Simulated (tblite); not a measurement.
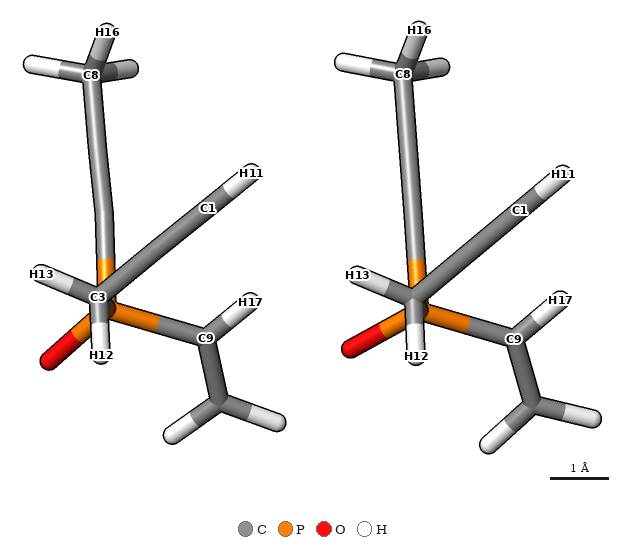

Two geometries of C$_{8}$H$_{9}$OP, drawn at one scale. One is the start of a relaxation, the other its converged end. A stick model, seen from a free direction.

Theory: GFN2-xTB geometry optimisation, gas phase (tblite 0.8.0). 

### Which of the two is the end point?

The left one is the relaxed one. After 70 geometry steps the energy has fallen by 0.411 eV. The atom that moves furthest after the best rigid fit is the O atom (0.28 Å). By element the largest moves are O 0.28 Å, H 0.24 Å, C 0.15 Å, P 0.04 Å. Some distances before and after: C–P 1.783 → 1.849 Å, C–P 1.759 → 1.812 Å, C–P 1.815 → 1.770 Å, C–C 1.468 → 1.438 Å. Among the angles between lasting bonds that change: O–P–C 101.9° → 115.0°, O–P–C 123.4° → 115.3°, C–C–H 118.3° → 123.6°.

The GFN2-xTB geometry optimisation behind this (19 atoms in its input) needed 0.65 s on one thread of Intel Xeon Platinum 8375C, with a peak memory of 0.18 GiB. The host was shared with other jobs, which can slow a run.
